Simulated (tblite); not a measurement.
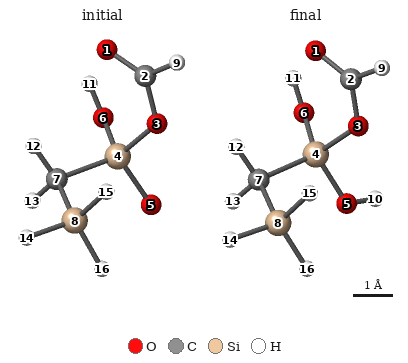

The structure of C2H8O4Si2 before (left) and after (right) a relaxation, at one scale.

Style: ball-and-stick. Shown from a free direction.

Theory: GFN2-xTB geometry optimisation, gas phase (tblite). 

Summarise the run.

Answer. After 75 geometry steps the energy has fallen by 0.298 eV. The largest move after the best rigid fit is that of H10, 0.64 Å. Largest moves by element: H 0.64 Å, O 0.24 Å, Si 0.21 Å, C 0.12 Å. Near-neighbour distances that change, for instance: C7–Si8 1.839 → 1.904 Å, Si4–O5 1.648 → 1.610 Å, C2–O3 1.337 → 1.301 Å, O3–Si4 1.672 → 1.704 Å. Bond angles that change, for instance: O6–Si4–C7 109.5° → 117.7°, Si4–O5–H10 113.3° → 121.0°, Si4–C7–Si8 108.1° → 113.7°. Among other motions, groups turn about Si4–O5 by about 60°.

The GFN2-xTB geometry optimisation behind this (16 atoms in its input) took 0.97 s of wall time on one thread of Arm Neoverse N1, with a peak memory of 0.18 GiB. The host was shared, so the time is rough.
